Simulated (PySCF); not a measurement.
# Run report: C₂H₁₁O₂PSi₂, NMR shielding calculation

C₂H₁₁O₂PSi₂, computed with GIAO OLYP/pcSseg-1 NMR shielding, non-relativistic, gas phase (PySCF 2.14.0).

The geometry comes from this level: GFN2-xTB. It belongs to a series of runs on one base structure; here: OLYP/pcSseg-1; grid level 1. Figures and captions count atoms from 1; the log counts them from 0 in places.

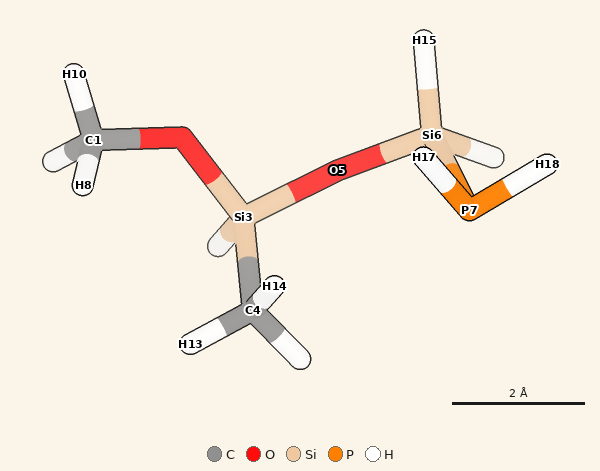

*The input geometry (stick view, seen at a tilt; atoms are numbered from 1 in the order of the input).*

The input:
```
{"job": {"kind": "nmr", "xc": "OLYP", "basis": "pcSseg-1", "pop": true, "grid": 1}, "charge": 0, "multiplicity": 1}
C     -2.576533     1.474577    -0.424988
O     -1.222353     1.179713    -0.591752
Si    -0.544272    -0.246701    -0.962523
C     -0.911173    -1.588903     0.326956
O      1.038038     0.096003    -1.009298
Si     2.473602     0.308172    -0.301413
P      2.514763    -0.833543     1.628570
H     -3.005854     0.891991     0.393281
H     -3.136276     1.256970    -1.337475
H     -2.663172     2.537135    -0.195054
H     -0.851575    -0.658517    -2.330527
H     -0.349235    -2.495095     0.123864
H     -1.964293    -1.855823     0.353285
H     -0.629536    -1.253888     1.324206
H      2.674411     1.751169    -0.155980
H      3.435076    -0.298375    -1.221996
H      1.921000     0.161319     2.390566
H      3.788623    -0.419888     1.978623
```

The first line tells a small driver script what to run in PySCF; the rest is the geometry in Å.

Launch command:
```bash
OMP_NUM_THREADS=1 python <driver script> task.json out
```

What the program printed:
```
final grid: 67152 points
cycle   1  E = -1153.3096554439  dE =  6.524e-01  |g| = 1.180e+00  |ddm| = 3.837e+00
cycle   2  E = -1152.3015257500  dE =  1.008e+00  |g| = 2.482e+00  |ddm| = 4.138e+00
cycle   3  E = -1153.5532764699  dE = -1.252e+00  |g| = 2.851e-01  |ddm| = 3.521e+00
cycle   4  E = -1153.5690835092  dE = -1.581e-02  |g| = 1.481e-01  |ddm| = 4.251e-01
cycle   5  E = -1153.5741585784  dE = -5.075e-03  |g| = 3.479e-02  |ddm| = 1.525e-01
cycle   6  E = -1153.5743807897  dE = -2.222e-04  |g| = 1.727e-02  |ddm| = 4.660e-02
cycle   7  E = -1153.5744330873  dE = -5.230e-05  |g| = 3.732e-03  |ddm| = 1.515e-02
cycle   8  E = -1153.5744361000  dE = -3.013e-06  |g| = 8.606e-04  |ddm| = 4.644e-03
cycle   9  E = -1153.5744362926  dE = -1.926e-07  |g| = 2.174e-04  |ddm| = 1.376e-03
cycle  10  E = -1153.5744363064  dE = -1.385e-08  |g| = 6.962e-05  |ddm| = 3.598e-04
cycle  11  E = -1153.5744363075  dE = -1.078e-09  |g| = 2.902e-05  |ddm| = 9.012e-05
cycle  12  E = -1153.5744363077  dE = -2.274e-10  |g| = 3.998e-06  |ddm| = 3.787e-05
converged SCF energy = -1153.5744363077

GIAO shielding tensors (ppm)
atom      isotropic    diamagn.    paramagn.     s11        s22        s33       span
  0 C      131.935     240.315    -108.380    104.881    108.583    182.340     77.459
  1 O      294.196     401.536    -107.340    248.720    300.154    333.713     84.993
  2 Si     375.074     883.882    -508.808    345.631    382.576    397.014     51.382
  3 C      182.430     257.106     -74.676    174.712    181.842    190.738     16.026
  4 O      272.653     400.821    -128.168    217.692    275.022    325.246    107.554
  5 Si     372.233     881.668    -509.435    313.244    368.701    434.755    121.511
  6 P      590.574     969.518    -378.944    527.943    597.603    646.176    118.233
  7 H       27.959      29.707      -1.748     23.308     26.465     34.104     10.796
  8 H       27.847      27.276       0.571     23.819     25.135     34.587     10.768
  9 H       27.731      27.961      -0.230     23.402     25.528     34.263     10.861
 10 H       26.726      30.573      -3.846     23.516     24.122     32.541      9.025
 11 H       31.498      32.362      -0.864     27.510     30.123     36.861      9.351
 12 H       31.573      31.626      -0.053     27.231     29.337     38.151     10.920
 13 H       31.725      35.334      -3.610     27.582     30.593     36.999      9.418
 14 H       25.612      30.144      -4.532     21.438     24.735     30.664      9.226
 15 H       26.229      28.987      -2.757     22.127     24.941     31.619      9.492
 16 H       30.428      32.808      -2.380     25.547     28.660     37.077     11.530
 17 H       30.919      29.502       1.417     26.123     26.906     39.729     13.605
```

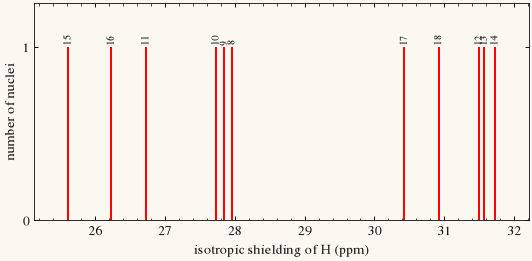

*Isotropic shieldings of the hydrogen nuclei in this fixed geometry, labelled by atom number; shielding grows to the right, so chemical shift grows to the left.*

The least shielded is H15 (25.6 ppm), the most shielded H14 (31.7 ppm).

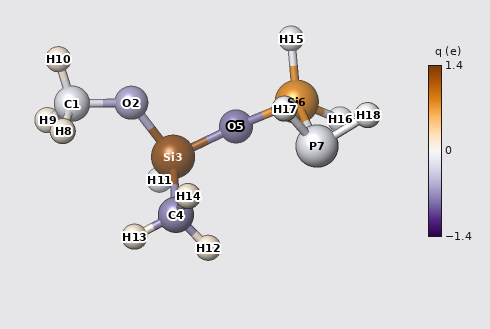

*IAO charges, as the colour of each atom (ball-and-stick view, seen at a tilt; atoms are numbered from 1 in the order of the input).*

By element: C −0.75 to −0.19, O −0.86 to −0.62, Si +0.85 to +1.32, P −0.14 and H −0.18 to +0.16 e.

Key numbers:

| quantity | value |
| --- | --- |
| outcome | converged |
| total energy | −1153.574436 hartree |
| HOMO | −6.11 eV |
| LUMO | −0.27 eV |
| dipole moment | 1.54 D |
| isotropic shielding, C | 131.9 to 182.4 ppm |
| isotropic shielding, O | 272.7 to 294.2 ppm |
| isotropic shielding, Si | 372.2 to 375.1 ppm |
| isotropic shielding, P | 590.6 ppm |
| isotropic shielding, H | 25.6 to 31.7 ppm |
| hardware | 1 CPU thread, shared host |
| wall time | 30 s |
| peak memory | 0.77 GiB |

Remarks:

Settings noted for this run: OLYP/pcSseg-1; grid level 1.

Hardware used: one thread of Intel Xeon Platinum 8488C. The machine was shared with other jobs.
